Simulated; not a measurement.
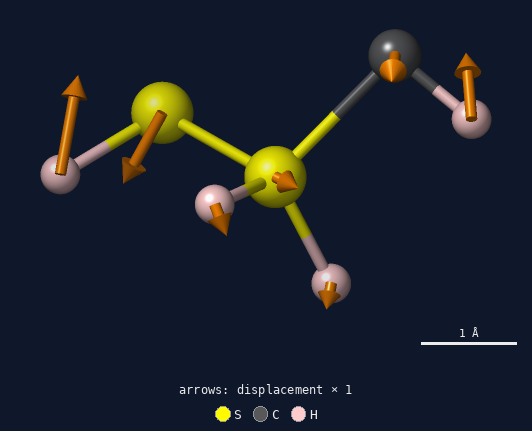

This is a relaxation of CH4S2. The starting structure is drawn; orange arrows show the displacements, at their true length. The two geometries are superimposed by the best rigid fit.

A ball-and-stick model, seen at a tilt.

Method: RKS PBE-D4/def2-SVP.

Input
```yaml
crystal:
  periodic: [false, false, false]
  atoms:
    - {symbol: S, position_ang: [-1.052607, 0.721107, -1.121746]}
    - {symbol: C, position_ang: [1.603327, 0.559236, 0.055900]}
    - {symbol: S, position_ang: [-0.063589, -0.147728, 0.123206]}
    - {symbol: H, position_ang: [-2.221968, 0.637797, -0.466685]}
    - {symbol: H, position_ang: [-0.002413, -1.477310, -0.156203]}
    - {symbol: H, position_ang: [-0.615068, 0.042048, 1.351806]}
    - {symbol: H, position_ang: [2.117236, -0.326381, 0.330090]}
basis:
  gaussian: {orbitals: def2-SVP}
hamiltonian: {xc: pbe, dispersion: d4}
relax: {f_tol: 0.03, max_steps: 250}
```

Run as
```bash
dft run in.yaml --threads 2 --pin off --events-out ev --progress --plain --max-ram 4352MiB
```

> What did the optimiser do to the structure, and how much energy did it gain?

The atom that moves furthest after the best rigid fit is H4 (1.08 Å). Largest moves by element: H 1.08 Å, S 0.89 Å, C 0.58 Å. Some distances before and after: S1–S3 1.812 → 2.448 Å, C2–S3 1.812 → 1.603 Å, S3–H5 1.360 → 1.438 Å, C2–H7 1.060 → 1.111 Å. Among the angles between lasting bonds that change: S1–S3–C2 106.8° → 133.7°, S1–S3–H5 110.6° → 84.4°, C2–S3–H5 109.4° → 130.3°. Among other motions, groups turn about S1–S3 by about 100°, C2–S3 by about 75°. The energy falls by 84.7 kcal/mol in 20 accepted moves (21 points after the start). Largest force component: 11 eV/Å at the start, 0.023 eV/Å at the end. The line search rejected the trial step at point 14 of the run, counted from 0. The run took 9.5 s on 2 threads of Intel Xeon 6975P-C (shared host).
